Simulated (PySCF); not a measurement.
**Run report: CH8OSi2, excited-state calculation**

- system: CH8OSi2
- method: TDA PW91/STO-3G, vertical, IEF-PCM cyclohexane (non-equilibrium linear response), core orbitals frozen in the response (PySCF 2.14.0)

The geometry comes from this level: GFN2-xTB. It belongs to a series of runs on one base structure; here: solvent cyclohexane; PW91/STO-3G; 25 states, TDA; guess huckel.

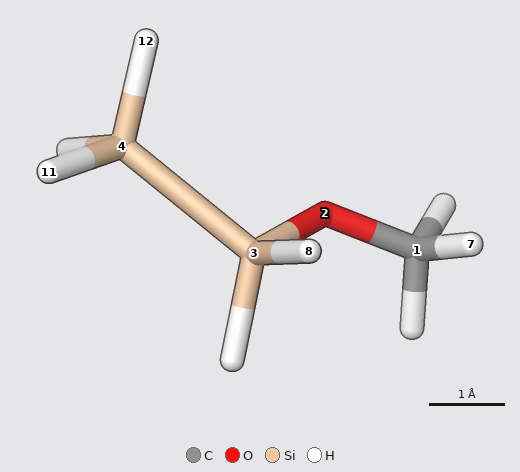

Fig. 1: The structure as given in the input (stick view, seen at a tilt; atoms are numbered from 1 in the order of the input).

### Results in brief

```csv
quantity,value
outcome,converged
total energy,−688.761055 hartree
HOMO,−2.21 eV
LUMO,4.69 eV
dipole moment,0.73 D
mean polarisability,34.57 a.u.
lowest singlet excitation,6.99 eV
hardware,"1 CPU thread, shared host"
wall time,4.2 s
peak memory,0.4 GiB
```

### Remarks

Settings noted for this run: solvent cyclohexane; PW91/STO-3G; 25 states, TDA; guess huckel.

### The input
```
{"job": {"kind": "uv", "xc": "PW91", "basis": "STO-3G", "solvent": "cyclohexane", "nstates": 25, "ntriplets": 5, "tda": true, "scf": {"guess": "huckel"}}, "charge": 0, "multiplicity": 1}
C     -2.144745     0.593156     0.133848
O     -0.780518     0.495148     0.395578
Si     0.222604    -0.736239     0.043560
Si     2.203434     0.068756     0.868103
H     -2.496662     1.555070     0.508937
H     -2.694327    -0.209096     0.632368
H     -2.338942     0.533026    -0.939880
H      0.174458    -1.015630    -1.403773
H     -0.288420    -1.979722     0.649942
H      2.215784     0.329162     2.311309
H      3.245102    -0.936657     0.630513
H      2.683430     1.302339     0.236575
```

The first line tells a small driver script what to run in PySCF; the rest is the geometry in Å.

Launch command:
```bash
OMP_NUM_THREADS=1 python <driver script> task.json out
```

### Log
```
final grid: 89248 points
cycle   1  E = -682.8202718813  dE =  1.510e+00  |g| = 3.139e+00  |ddm| = 1.059e+01
cycle   2  E = -685.0198120620  dE = -2.200e+00  |g| = 2.253e+00  |ddm| = 9.424e+00
cycle   3  E = -688.6593475150  dE = -3.640e+00  |g| = 5.370e-01  |ddm| = 6.507e+00
cycle   4  E = -688.7368810936  dE = -7.753e-02  |g| = 2.461e-01  |ddm| = 1.226e+00
cycle   5  E = -688.7602080566  dE = -2.333e-02  |g| = 5.030e-02  |ddm| = 4.469e-01
cycle   6  E = -688.7609772711  dE = -7.692e-04  |g| = 1.569e-02  |ddm| = 6.710e-02
cycle   7  E = -688.7610091661  dE = -3.190e-05  |g| = 1.156e-02  |ddm| = 2.511e-02
cycle   8  E = -688.7610551098  dE = -4.594e-05  |g| = 6.231e-04  |ddm| = 1.906e-02
cycle   9  E = -688.7610552574  dE = -1.476e-07  |g| = 2.747e-04  |ddm| = 1.599e-03
cycle  10  E = -688.7610552839  dE = -2.649e-08  |g| = 3.195e-05  |ddm| = 4.704e-04
cycle  11  E = -688.7610552844  dE = -5.043e-10  |g| = 2.527e-06  |ddm| = 7.237e-05
converged SCF energy = -688.7610552844

Static polarisability (au): isotropic 34.572, principal 26.342 32.263 45.112

Singlet excitations
state   eV       nm        f      main configurations
  1   6.9884    177.4   0.00656   H->L 0.99
  2   7.8521    157.9   0.05731   H-1->L 0.98
  3   8.6434    143.4   0.00065   H->L+1 0.98
  4   9.0669    136.7   0.03010   H->L+2 0.52, H-1->L+1 0.47
  5   9.4261    131.5   0.02698   H-1->L+1 0.50, H->L+2 0.42
  6   9.7480    127.2   0.01978   H-1->L+2 0.98
  7  10.9518    113.2   0.00061   H->L+3 0.93
  8  11.3134    109.6   0.00102   H->L+4 0.85, H->L+5 0.11
  9  11.4622    108.2   0.00219   H-3->L 0.50, H->L+5 0.45
 10  11.5255    107.6   0.05217   H-4->L 0.49, H-2->L 0.27, H-1->L+3 0.16
 11  11.5890    107.0   0.02484   H-4->L 0.37, H-2->L+1 0.31, H-1->L+3 0.27
 12  11.7367    105.6   0.04762   H-3->L 0.41, H->L+5 0.35, H->L+4 0.09
 13  11.8767    104.4   0.12542   H-1->L+3 0.33, H->L+6 0.29, H-2->L 0.18
 14  12.0450    102.9   0.09288   H-1->L+4 0.73, H-1->L+5 0.11
 15  12.2260    101.4   0.00691   H-5->L 0.66, H-3->L+1 0.22
 16  12.2397    101.3   0.04298   H-1->L+5 0.41, H->L+6 0.26, H-1->L+4 0.17
 17  12.3288    100.6   0.00009   H-3->L+1 0.72, H-5->L 0.18
 18  12.4038    100.0   0.84945   H-2->L+1 0.32, H-2->L 0.30
 19  12.7572     97.2   0.04610   H-2->L+2 0.77, H-1->L+6 0.10
 20  12.7792     97.0   0.03654   H-4->L+1 0.71, H-1->L+5 0.09
 21  12.9141     96.0   0.65206   H-1->L+5 0.23, H->L+6 0.19, H-4->L+1 0.16
 22  12.9185     96.0   0.03909   H->L+7 0.71, H-1->L+6 0.21
 23  12.9830     95.5   0.02001   H-1->L+6 0.50, H->L+7 0.21, H-5->L+1 0.13
 24  13.1129     94.6   0.00899   H-5->L+1 0.83, H-1->L+6 0.11
 25  13.6482     90.8   0.06258   H-6->L 0.73, H-3->L+2 0.18

Triplet excitations (Tamm-Dancoff, eV): 6.8389 7.5164 7.6008 8.3176 8.6778
```

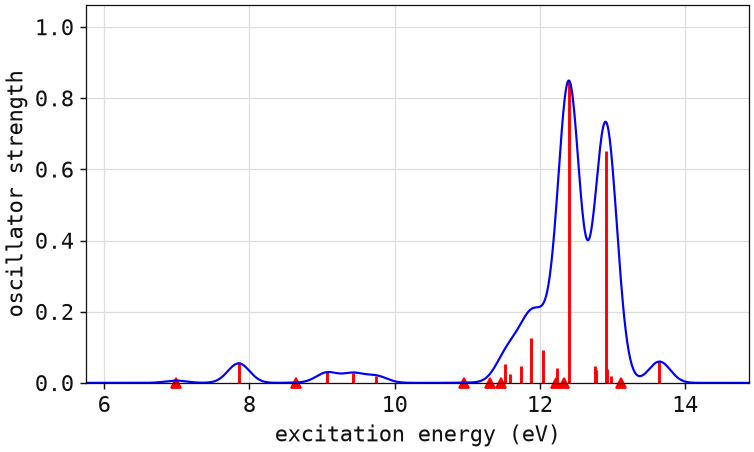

Fig. 2: Computed excitations as sticks (degenerate states added up, dark ones marked on the axis), with a Gaussian envelope of 0.35 eV full width at half maximum, scaled to the tallest. Of the 25 states the lowest lies at 6.99 eV (f = 0.007); the strongest line is at 12.40 eV, or 100 nm (f = 0.849).

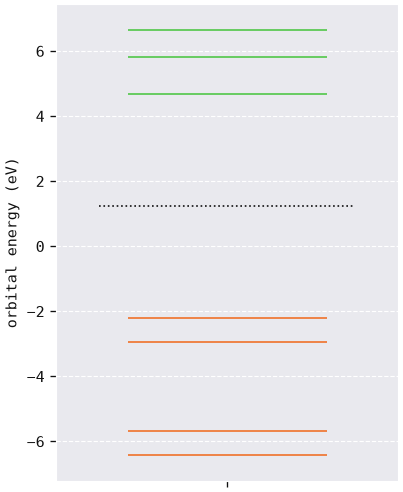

Fig. 3: Orbital energies near the frontier; the dotted line parts filled from empty levels, and levels within 0.02 eV of each other stand side by side. Highest filled −2.21 eV, lowest empty 4.69 eV, 6.90 eV apart.

Hardware: one thread of Arm Neoverse V1. The machine was shared with other jobs.
